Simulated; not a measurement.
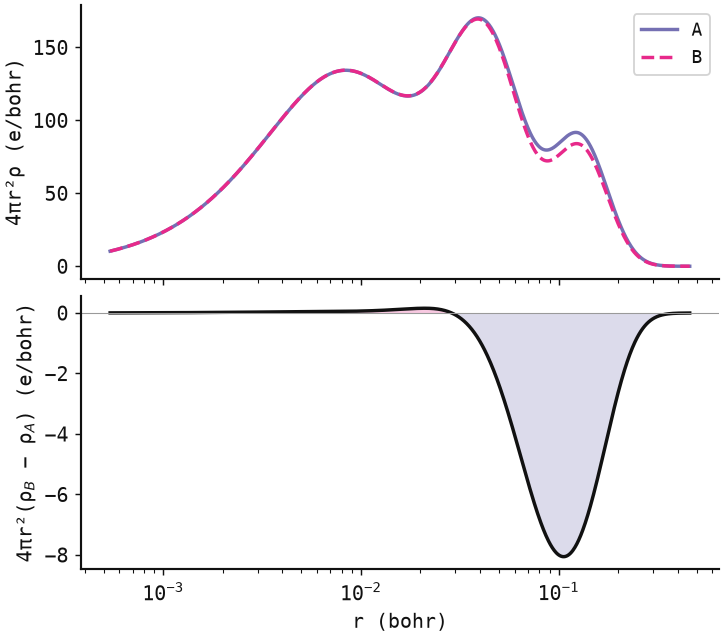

Two charge states of neptunium were computed: Np⁷³⁺ in [Ar] 3d2 (high spin); Np⁷⁴⁺ in [Ar] 3d1 (high spin). All numbers are computed, not measured: scalar-relativistic Kohn-Sham, Slater X-alpha with alpha = 0.712, spin-polarised, spherical densities, point nucleus (the in-house radial solver).

The plot shows both radial densities and the radial density of run B less that of run A; on the logarithmic r axis, areas aren't charges.

Q: Which run is A and which is B? Where does the charge move?

Answer: A is Np⁷³⁺ in [Ar] 3d2 (high spin); B is Np⁷⁴⁺ in [Ar] 3d1 (high spin). B holds hardly more charge than A anywhere and 1.0 electrons fewer where it is negative (most at r = 0.11 bohr), a net change of −1. The energy of B less that of A is 9159 eV.

Of two timed runs behind this, the shorter took 0.12 s of wall time and the longer 0.13 s, on one thread (processor not recorded).
